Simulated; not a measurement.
# Molecular dynamics, with input and output: GeH6SO (part 1 of 4)

System: GeH6SO.
Method: RKS PBE0/def2-SVP.

It belongs to a series of runs on one base structure; here: dynamics from the highest image of the converged band. Figures and captions count atoms from 1; the log counts them from 0 in places.

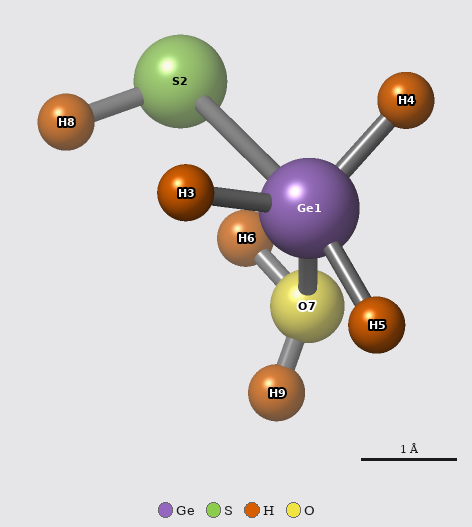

Figure 1. The starting structure (ball-and-stick view, seen at a tilt; atoms are numbered from 1 in the order of the input). Sticks mark near contacts. Bond lengths as drawn: Ge–H 1.53 to 1.56 Å, Ge–O 1.99 Å, Ge–S 2.74 Å, H–O 0.97 to 1.09 Å and H–S 1.35 Å.

### Results in brief

- outcome: finished
- mean temperature over the second half: 726 K
- trajectory: 200 steps, 100 fs
- ensemble: nve
- temperature in the input: 100.0 K
- time step: 0.5 fs
- potential energy (last step): −69472.9995 eV
- mean-field energy (last step): −69472.9995 eV
- largest force (length of the vector) (last step): 1.269 eV/Å
- hardware: 2 threads of Arm Neoverse V1, 24 GiB of memory available, shared host
- wall time: 7.6 min (CPU time 15 min)
- peak memory: 0.2 GiB

### Remarks

So short a trajectory is not equilibrated.

### Input file
```yaml
crystal:
  periodic: [false, false, false]
  atoms:
    - { symbol: Ge, position_ang: [-0.599002, 0.795224, -0.000573] }
    - { symbol: S, position_ang: [1.093374, -0.720872, 1.533505] }
    - { symbol: H, position_ang: [0.591875, 1.758327, -0.106518] }
    - { symbol: H, position_ang: [-1.519831, 0.852637, 1.216645] }
    - { symbol: H, position_ang: [-1.476377, 1.118475, -1.253795] }
    - { symbol: H, position_ang: [0.327156, -1.337645, 0.023908] }
    - { symbol: O, position_ang: [-0.431875, -1.062019, -0.702749] }
    - { symbol: H, position_ang: [2.195495, -0.23384, 0.921919] }
    - { symbol: H, position_ang: [-0.180813, -1.170288, -1.632341] }
basis:
  gaussian: { orbitals: def2-SVP }
hamiltonian:
  xc: pbe0
md:
  timestep: 0.5
  n_steps: 200
  ensemble: nve
  temperature: 100.0
  initial_velocities: maxwell_boltzmann
  seed: 9298
```

Command:
```bash
dft run input.yaml --threads 2 --pin off --max-ram 3072MiB --backend cpu --events-out ev --progress --plain --runs-dir out
```

### The program's output
```
Engine: dft, aarch64-unknown-linux-gnu
Functional definition: PBE0
  parameter a = 0.25
  parameter kappa = 0.804
  parameter beta = 0.06672455060314922
  exchange = (1 - a)*pbe_x(kappa = kappa, mu = beta*pi^2/3) + a*exact_x
  correlation = pbe_c(beta = beta)
986 factors; integrals over basis functions are off by at most 3.0e-4 eV
mean field evaluation 1: about -69469.4687 eV, gradient 4.1e1 eV
mean field evaluation 2: about -69466.1799 eV, gradient 5.9e1 eV
mean field evaluation 4: about -69472.2738 eV, gradient 2.1e0 eV
mean field evaluation 8: about -69472.2968 eV, gradient 1.1e-1 eV
mean field evaluation 16: about -69472.2969 eV, gradient 7.8e-6 eV
mean field -69472.29686842 eV, -2553.0598199004 hartree, gradient 7.8e-6 eV, S^2 0.000000; 0 other end points of the search recorded, 0 dependent functions left out
the calculation of the forces begins
reference -69472.29689306 eV, -2553.0598208058 hartree; 31, 31 occupied and 63, 63 virtual orbitals, 986 factors
md step     0: t =     0.00 fs  T =   100.0 K  F+E_penalty+E_count = -69472.29686842 eV  E_kin = 0.090482 eV  conserved = -69472.20638642 eV  (26 SCF iters)
these checks for a lower state are left out or cut short: starts, cluster_reference, orbital_swaps, neighbouring_geometries, increment
986 factors; integrals over basis functions are off by at most 3.0e-4 eV
mean field -69472.29449107 eV, -2553.0597325343 hartree, gradient 8.8e-5 eV, S^2 0.000000; 0 other end points of the search recorded, 0 dependent functions left out
the calculation of the forces begins
reference -69472.29451573 eV, -2553.0597334406 hartree; 31, 31 occupied and 63, 63 virtual orbitals, 986 factors
md step     1: t =     0.50 fs  T =    97.4 K  F+E_penalty+E_count = -69472.29449107 eV  E_kin = 0.088163 eV  conserved = -69472.20632778 eV  (27 SCF iters)
[... from here on the SCF iterations and repeated set-up lines of each step are left out, up to the last step ...]
md step     2: t =     1.00 fs  T =    90.6 K  F+E_penalty+E_count = -69472.28820218 eV  E_kin = 0.082007 eV  conserved = -69472.20619483 eV  (27 SCF iters)
md step     3: t =     1.50 fs  T =    81.8 K  F+E_penalty+E_count = -69472.28005716 eV  E_kin = 0.074013 eV  conserved = -69472.20604370 eV  (23 SCF iters)
md step     4: t =     2.00 fs  T =    73.5 K  F+E_penalty+E_count = -69472.27241749 eV  E_kin = 0.066489 eV  conserved = -69472.20592807 eV  (23 SCF iters)
md step     5: t =     2.50 fs  T =    67.7 K  F+E_penalty+E_count = -69472.26709910 eV  E_kin = 0.061216 eV  conserved = -69472.20588358 eV  (23 SCF iters)
md step     6: t =     3.00 fs  T =    65.1 K  F+E_penalty+E_count = -69472.26479994 eV  E_kin = 0.058879 eV  conserved = -69472.20592054 eV  (25 SCF iters)
md step     7: t =     3.50 fs  T =    65.1 K  F+E_penalty+E_count = -69472.26494225 eV  E_kin = 0.058922 eV  conserved = -69472.20602031 eV  (23 SCF iters)
md step     8: t =     4.00 fs  T =    66.1 K  F+E_penalty+E_count = -69472.26597718 eV  E_kin = 0.059838 eV  conserved = -69472.20613875 eV  (24 SCF iters)
md step     9: t =     4.50 fs  T =    66.2 K  F+E_penalty+E_count = -69472.26608842 eV  E_kin = 0.059869 eV  conserved = -69472.20621915 eV  (25 SCF iters)
md step    10: t =     5.00 fs  T =    63.9 K  F+E_penalty+E_count = -69472.26407341 eV  E_kin = 0.057856 eV  conserved = -69472.20621738 eV  (27 SCF iters)
md step    11: t =     5.50 fs  T =    59.5 K  F+E_penalty+E_count = -69472.26000335 eV  E_kin = 0.053872 eV  conserved = -69472.20613096 eV  (25 SCF iters)
md step    12: t =     6.00 fs  T =    54.4 K  F+E_penalty+E_count = -69472.25522834 eV  E_kin = 0.049217 eV  conserved = -69472.20601167 eV  (25 SCF iters)
md step    13: t =     6.50 fs  T =    50.4 K  F+E_penalty+E_count = -69472.25157670 eV  E_kin = 0.045639 eV  conserved = -69472.20593779 eV  (22 SCF iters)
md step    14: t =     7.00 fs  T =    48.9 K  F+E_penalty+E_count = -69472.25017114 eV  E_kin = 0.044212 eV  conserved = -69472.20595947 eV  (24 SCF iters)
md step    15: t =     7.50 fs  T =    49.3 K  F+E_penalty+E_count = -69472.25067756 eV  E_kin = 0.044617 eV  conserved = -69472.20606011 eV  (23 SCF iters)
md step    16: t =     8.00 fs  T =    50.2 K  F+E_penalty+E_count = -69472.25155209 eV  E_kin = 0.045382 eV  conserved = -69472.20617022 eV  (23 SCF iters)
md step    17: t =     8.50 fs  T =    49.6 K  F+E_penalty+E_count = -69472.25108236 eV  E_kin = 0.044862 eV  conserved = -69472.20622030 eV  (24 SCF iters)
md step    18: t =     9.00 fs  T =    46.7 K  F+E_penalty+E_count = -69472.24845068 eV  E_kin = 0.042267 eV  conserved = -69472.20618404 eV  (23 SCF iters)
md step    19: t =     9.50 fs  T =    42.1 K  F+E_penalty+E_count = -69472.24416446 eV  E_kin = 0.038081 eV  conserved = -69472.20608389 eV  (23 SCF iters)
md step    20: t =    10.00 fs  T =    37.3 K  F+E_penalty+E_count = -69472.23973958 eV  E_kin = 0.033771 eV  conserved = -69472.20596864 eV  (23 SCF iters)
md step    21: t =    10.50 fs  T =    34.3 K  F+E_penalty+E_count = -69472.23695266 eV  E_kin = 0.031065 eV  conserved = -69472.20588742 eV  (27 SCF iters)
md step    22: t =    11.00 fs  T =    34.5 K  F+E_penalty+E_count = -69472.23706923 eV  E_kin = 0.031197 eV  conserved = -69472.20587181 eV  (24 SCF iters)
md step    23: t =    11.50 fs  T =    38.0 K  F+E_penalty+E_count = -69472.24033489 eV  E_kin = 0.034406 eV  conserved = -69472.20592891 eV  (22 SCF iters)
md step    24: t =    12.00 fs  T =    44.0 K  F+E_penalty+E_count = -69472.24585671 eV  E_kin = 0.039816 eV  conserved = -69472.20604063 eV  (24 SCF iters)
md step    25: t =    12.50 fs  T =    50.5 K  F+E_penalty+E_count = -69472.25189416 eV  E_kin = 0.045727 eV  conserved = -69472.20616723 eV  (23 SCF iters)
md step    26: t =    13.00 fs  T =    55.5 K  F+E_penalty+E_count = -69472.25649721 eV  E_kin = 0.050241 eV  conserved = -69472.20625646 eV  (27 SCF iters)
md step    27: t =    13.50 fs  T =    57.5 K  F+E_penalty+E_count = -69472.25832429 eV  E_kin = 0.052061 eV  conserved = -69472.20626356 eV  (27 SCF iters)
md step    28: t =    14.00 fs  T =    56.5 K  F+E_penalty+E_count = -69472.25732291 eV  E_kin = 0.051146 eV  conserved = -69472.20617698 eV  (27 SCF iters)
md step    29: t =    14.50 fs  T =    54.0 K  F+E_penalty+E_count = -69472.25487310 eV  E_kin = 0.048836 eV  conserved = -69472.20603754 eV  (23 SCF iters)
md step    30: t =    15.00 fs  T =    52.2 K  F+E_penalty+E_count = -69472.25313778 eV  E_kin = 0.047212 eV  conserved = -69472.20592533 eV  (24 SCF iters)
md step    31: t =    15.50 fs  T =    53.0 K  F+E_penalty+E_count = -69472.25383875 eV  E_kin = 0.047927 eV  conserved = -69472.20591149 eV  (25 SCF iters)
md step    32: t =    16.00 fs  T =    56.6 K  F+E_penalty+E_count = -69472.25718773 eV  E_kin = 0.051181 eV  conserved = -69472.20600674 eV  (24 SCF iters)
md step    33: t =    16.50 fs  T =    61.4 K  F+E_penalty+E_count = -69472.26172803 eV  E_kin = 0.055575 eV  conserved = -69472.20615253 eV  (24 SCF iters)
md step    34: t =    17.00 fs  T =    65.1 K  F+E_penalty+E_count = -69472.26521088 eV  E_kin = 0.058947 eV  conserved = -69472.20626424 eV  (27 SCF iters)
md step    35: t =    17.50 fs  T =    65.9 K  F+E_penalty+E_count = -69472.26587721 eV  E_kin = 0.059591 eV  conserved = -69472.20628647 eV  (27 SCF iters)
md step    36: t =    18.00 fs  T =    63.1 K  F+E_penalty+E_count = -69472.26332707 eV  E_kin = 0.057110 eV  conserved = -69472.20621729 eV  (27 SCF iters)
md step    37: t =    18.50 fs  T =    58.0 K  F+E_penalty+E_count = -69472.25858609 eV  E_kin = 0.052490 eV  conserved = -69472.20609575 eV  (27 SCF iters)
md step    38: t =    19.00 fs  T =    52.5 K  F+E_penalty+E_count = -69472.25351906 eV  E_kin = 0.047543 eV  conserved = -69472.20597574 eV  (23 SCF iters)
md step    39: t =    19.50 fs  T =    48.7 K  F+E_penalty+E_count = -69472.24999082 eV  E_kin = 0.044088 eV  conserved = -69472.20590287 eV  (25 SCF iters)
md step    40: t =    20.00 fs  T =    47.8 K  F+E_penalty+E_count = -69472.24914076 eV  E_kin = 0.043239 eV  conserved = -69472.20590174 eV  (23 SCF iters)
md step    41: t =    20.50 fs  T =    49.8 K  F+E_penalty+E_count = -69472.25098639 eV  E_kin = 0.045015 eV  conserved = -69472.20597123 eV  (23 SCF iters)
md step    42: t =    21.00 fs  T =    53.4 K  F+E_penalty+E_count = -69472.25444277 eV  E_kin = 0.048358 eV  conserved = -69472.20608462 eV  (24 SCF iters)
md step    43: t =    21.50 fs  T =    57.0 K  F+E_penalty+E_count = -69472.25775484 eV  E_kin = 0.051560 eV  conserved = -69472.20619469 eV  (27 SCF iters)
md step    44: t =    22.00 fs  T =    58.6 K  F+E_penalty+E_count = -69472.25924254 eV  E_kin = 0.052993 eV  conserved = -69472.20624935 eV  (30 SCF iters)
md step    45: t =    22.50 fs  T =    57.4 K  F+E_penalty+E_count = -69472.25810777 eV  E_kin = 0.051892 eV  conserved = -69472.20621607 eV  (29 SCF iters)
md step    46: t =    23.00 fs  T =    53.9 K  F+E_penalty+E_count = -69472.25491050 eV  E_kin = 0.048802 eV  conserved = -69472.20610809 eV  (25 SCF iters)
md step    47: t =    23.50 fs  T =    50.1 K  F+E_penalty+E_count = -69472.25133644 eV  E_kin = 0.045348 eV  conserved = -69472.20598799 eV  (23 SCF iters)
md step    48: t =    24.00 fs  T =    47.9 K  F+E_penalty+E_count = -69472.24923043 eV  E_kin = 0.043297 eV  conserved = -69472.20593321 eV  (24 SCF iters)
md step    49: t =    24.50 fs  T =    48.0 K  F+E_penalty+E_count = -69472.24943178 eV  E_kin = 0.043452 eV  conserved = -69472.20597958 eV  (25 SCF iters)
md step    50: t =    25.00 fs  T =    49.9 K  F+E_penalty+E_count = -69472.25123646 eV  E_kin = 0.045143 eV  conserved = -69472.20609324 eV  (25 SCF iters)
md step    51: t =    25.50 fs  T =    51.6 K  F+E_penalty+E_count = -69472.25290247 eV  E_kin = 0.046706 eV  conserved = -69472.20619682 eV  (27 SCF iters)
md step    52: t =    26.00 fs  T =    51.5 K  F+E_penalty+E_count = -69472.25281518 eV  E_kin = 0.046589 eV  conserved = -69472.20622582 eV  (27 SCF iters)
md step    53: t =    26.50 fs  T =    49.0 K  F+E_penalty+E_count = -69472.25048144 eV  E_kin = 0.044316 eV  conserved = -69472.20616568 eV  (27 SCF iters)
md step    54: t =    27.00 fs  T =    45.0 K  F+E_penalty+E_count = -69472.24677846 eV  E_kin = 0.040728 eV  conserved = -69472.20605038 eV  (27 SCF iters)
md step    55: t =    27.50 fs  T =    41.5 K  F+E_penalty+E_count = -69472.24345827 eV  E_kin = 0.037523 eV  conserved = -69472.20593517 eV  (24 SCF iters)
md step    56: t =    28.00 fs  T =    40.3 K  F+E_penalty+E_count = -69472.24229765 eV  E_kin = 0.036428 eV  conserved = -69472.20586943 eV  (25 SCF iters)
md step    57: t =    28.50 fs  T =    42.5 K  F+E_penalty+E_count = -69472.24431793 eV  E_kin = 0.038438 eV  conserved = -69472.20587999 eV  (24 SCF iters)
md step    58: t =    29.00 fs  T =    47.9 K  F+E_penalty+E_count = -69472.24934846 eV  E_kin = 0.043382 eV  conserved = -69472.20596625 eV  (24 SCF iters)
md step    59: t =    29.50 fs  T =    55.2 K  F+E_penalty+E_count = -69472.25603577 eV  E_kin = 0.049936 eV  conserved = -69472.20610025 eV  (25 SCF iters)
md step    60: t =    30.00 fs  T =    62.0 K  F+E_penalty+E_count = -69472.26229049 eV  E_kin = 0.056058 eV  conserved = -69472.20623268 eV  (27 SCF iters)
md step    61: t =    30.50 fs  T =    66.0 K  F+E_penalty+E_count = -69472.26606987 eV  E_kin = 0.059763 eV  conserved = -69472.20630668 eV  (27 SCF iters)
md step    62: t =    31.00 fs  T =    66.3 K  F+E_penalty+E_count = -69472.26627059 eV  E_kin = 0.059991 eV  conserved = -69472.20627955 eV  (27 SCF iters)
md step    63: t =    31.50 fs  T =    63.2 K  F+E_penalty+E_count = -69472.26336819 eV  E_kin = 0.057217 eV  conserved = -69472.20615120 eV  (27 SCF iters)
md step    64: t =    32.00 fs  T =    59.0 K  F+E_penalty+E_count = -69472.25938456 eV  E_kin = 0.053407 eV  conserved = -69472.20597755 eV  (28 SCF iters)
md step    65: t =    32.50 fs  T =    56.5 K  F+E_penalty+E_count = -69472.25700847 eV  E_kin = 0.051160 eV  conserved = -69472.20584821 eV  (24 SCF iters)
md step    66: t =    33.00 fs  T =    57.9 K  F+E_penalty+E_count = -69472.25823440 eV  E_kin = 0.052404 eV  conserved = -69472.20583031 eV  (24 SCF iters)
md step    67: t =    33.50 fs  T =    63.5 K  F+E_penalty+E_count = -69472.26335123 eV  E_kin = 0.057429 eV  conserved = -69472.20592205 eV  (24 SCF iters)
md step    68: t =    34.00 fs  T =    71.7 K  F+E_penalty+E_count = -69472.27096320 eV  E_kin = 0.064905 eV  conserved = -69472.20605783 eV  (27 SCF iters)
md step    69: t =    34.50 fs  T =    80.5 K  F+E_penalty+E_count = -69472.27897311 eV  E_kin = 0.072815 eV  conserved = -69472.20615844 eV  (27 SCF iters)
md step    70: t =    35.00 fs  T =    88.0 K  F+E_penalty+E_count = -69472.28578982 eV  E_kin = 0.079608 eV  conserved = -69472.20618144 eV  (27 SCF iters)
md step    71: t =    35.50 fs  T =    93.8 K  F+E_penalty+E_count = -69472.29101168 eV  E_kin = 0.084879 eV  conserved = -69472.20613243 eV  (27 SCF iters)
md step    72: t =    36.00 fs  T =    98.7 K  F+E_penalty+E_count = -69472.29536319 eV  E_kin = 0.089314 eV  conserved = -69472.20604954 eV  (27 SCF iters)
md step    73: t =    36.50 fs  T =   104.1 K  F+E_penalty+E_count = -69472.30012289 eV  E_kin = 0.094147 eV  conserved = -69472.20597632 eV  (27 SCF iters)
md step    74: t =    37.00 fs  T =   111.1 K  F+E_penalty+E_count = -69472.30644007 eV  E_kin = 0.100496 eV  conserved = -69472.20594435 eV  (26 SCF iters)
md step    75: t =    37.50 fs  T =   120.3 K  F+E_penalty+E_count = -69472.31482832 eV  E_kin = 0.108863 eV  conserved = -69472.20596528 eV  (28 SCF iters)
md step    76: t =    38.00 fs  T =   131.5 K  F+E_penalty+E_count = -69472.32497312 eV  E_kin = 0.118943 eV  conserved = -69472.20603019 eV  (25 SCF iters)
md step    77: t =    38.50 fs  T =   143.4 K  F+E_penalty+E_count = -69472.33588248 eV  E_kin = 0.129772 eV  conserved = -69472.20611008 eV  (25 SCF iters)
md step    78: t =    39.00 fs  T =   154.9 K  F+E_penalty+E_count = -69472.34635183 eV  E_kin = 0.140187 eV  conserved = -69472.20616484 eV  (25 SCF iters)
md step    79: t =    39.50 fs  T =   165.2 K  F+E_penalty+E_count = -69472.35561122 eV  E_kin = 0.149455 eV  conserved = -69472.20615623 eV  (25 SCF iters)
md step    80: t =    40.00 fs  T =   174.4 K  F+E_penalty+E_count = -69472.36390210 eV  E_kin = 0.157827 eV  conserved = -69472.20607557 eV  (25 SCF iters)
md step    81: t =    40.50 fs  T =   184.2 K  F+E_penalty+E_count = -69472.37259321 eV  E_kin = 0.166632 eV  conserved = -69472.20596143 eV  (25 SCF iters)
md step    82: t =    41.00 fs  T =   196.4 K  F+E_penalty+E_count = -69472.38356322 eV  E_kin = 0.177669 eV  conserved = -69472.20589376 eV  (25 SCF iters)
md step    83: t =    41.50 fs  T =   212.2 K  F+E_penalty+E_count = -69472.39799287 eV  E_kin = 0.192047 eV  conserved = -69472.20594580 eV  (25 SCF iters)
md step    84: t =    42.00 fs  T =   231.1 K  F+E_penalty+E_count = -69472.41527238 eV  E_kin = 0.209141 eV  conserved = -69472.20613131 eV  (25 SCF iters)
md step    85: t =    42.50 fs  T =   250.3 K  F+E_penalty+E_count = -69472.43282255 eV  E_kin = 0.226437 eV  conserved = -69472.20638566 eV  (28 SCF iters)
md step    86: t =    43.00 fs  T =   265.8 K  F+E_penalty+E_count = -69472.44707088 eV  E_kin = 0.240465 eV  conserved = -69472.20660566 eV  (26 SCF iters)
md step    87: t =    43.50 fs  T =   274.4 K  F+E_penalty+E_count = -69472.45502230 eV  E_kin = 0.248318 eV  conserved = -69472.20670400 eV  (28 SCF iters)
md step    88: t =    44.00 fs  T =   275.1 K  F+E_penalty+E_count = -69472.45559467 eV  E_kin = 0.248953 eV  conserved = -69472.20664187 eV  (28 SCF iters)
md step    89: t =    44.50 fs  T =   269.4 K  F+E_penalty+E_count = -69472.45020405 eV  E_kin = 0.243773 eV  conserved = -69472.20643120 eV  (28 SCF iters)
md step    90: t =    45.00 fs  T =   261.3 K  F+E_penalty+E_count = -69472.44253428 eV  E_kin = 0.236407 eV  conserved = -69472.20612684 eV  (28 SCF iters)
md step    91: t =    45.50 fs  T =   256.2 K  F+E_penalty+E_count = -69472.43761961 eV  E_kin = 0.231801 eV  conserved = -69472.20581845 eV  (28 SCF iters)
md step    92: t =    46.00 fs  T =   259.5 K  F+E_penalty+E_count = -69472.44040550 eV  E_kin = 0.234792 eV  conserved = -69472.20561361 eV  (28 SCF iters)
md step    93: t =    46.50 fs  T =   274.6 K  F+E_penalty+E_count = -69472.45409118 eV  E_kin = 0.248490 eV  conserved = -69472.20560139 eV  (28 SCF iters)
md step    94: t =    47.00 fs  T =   301.7 K  F+E_penalty+E_count = -69472.47882832 eV  E_kin = 0.273026 eV  conserved = -69472.20580223 eV  (29 SCF iters)
md step    95: t =    47.50 fs  T =   337.4 K  F+E_penalty+E_count = -69472.51147523 eV  E_kin = 0.305330 eV  conserved = -69472.20614477 eV  (29 SCF iters)
md step    96: t =    48.00 fs  T =   376.0 K  F+E_penalty+E_count = -69472.54672543 eV  E_kin = 0.340232 eV  conserved = -69472.20649301 eV  (29 SCF iters)
md step    97: t =    48.50 fs  T =   411.6 K  F+E_penalty+E_count = -69472.57917517 eV  E_kin = 0.372457 eV  conserved = -69472.20671818 eV  (29 SCF iters)
md step    98: t =    49.00 fs  T =   440.4 K  F+E_penalty+E_count = -69472.60526080 eV  E_kin = 0.398492 eV  conserved = -69472.20676852 eV  (29 SCF iters)
md step    99: t =    49.50 fs  T =   461.2 K  F+E_penalty+E_count = -69472.62403544 eV  E_kin = 0.417345 eV  conserved = -69472.20669055 eV  (29 SCF iters)
md step   100: t =    50.00 fs  T =   475.2 K  F+E_penalty+E_count = -69472.63650822 eV  E_kin = 0.429929 eV  conserved = -69472.20657910 eV  (29 SCF iters)
md step   101: t =    50.50 fs  T =   483.8 K  F+E_penalty+E_count = -69472.64426214 eV  E_kin = 0.437762 eV  conserved = -69472.20650009 eV  (29 SCF iters)
md step   102: t =    51.00 fs  T =   488.5 K  F+E_penalty+E_count = -69472.64847272 eV  E_kin = 0.442021 eV  conserved = -69472.20645133 eV  (28 SCF iters)
```
